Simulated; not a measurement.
# Electronic density of states of amorphous Ge₂₅Se₇₅ by PBE, r²SCAN and HSE06

Amorphous Ge₂₅Se₇₅. The cell has 80 atoms. It was melted and quenched with a machine-learned potential, then relaxed with PBE. The same atoms were then run with PBE, r²SCAN and HSE06, each at the Γ point alone. Each curve has its zero at its own highest filled level.

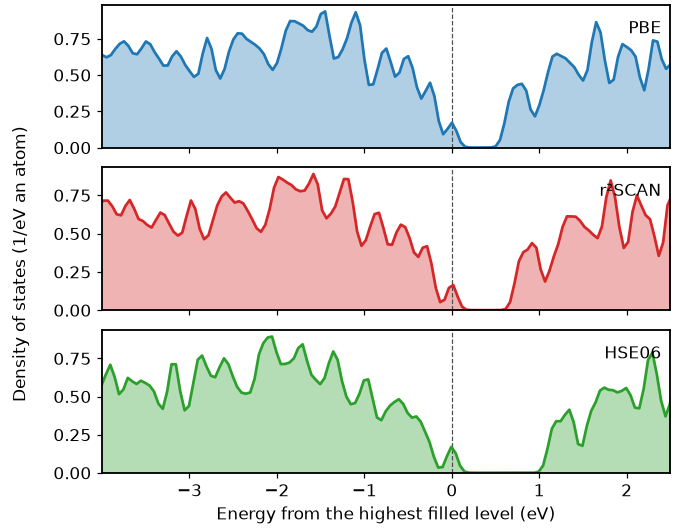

| functional | gap (eV) |
| --- | --- |
| PBE | 0.65 |
| r²SCAN | 0.76 |
| HSE06 | 1.14 |

From PBE to HSE06 the gap grows by 0.49 eV, from 0.65 to 1.14 eV.

Values given without a source come from calculations.

Run times and hardware (SCF and DOS, GeSe3, 80 atoms, k-mesh 1×1×1), all on 4 threads of Arm Neoverse V2, shared host:

| level | cutoff | wall time |
| --- | --- | --- |
| PBE+D3(BJ) | 420 eV | 49 s |
| HSE06+D3(BJ) | 420 eV | 12 min |
| r2SCAN+D3(BJ) | 500 eV | 1.9 min |
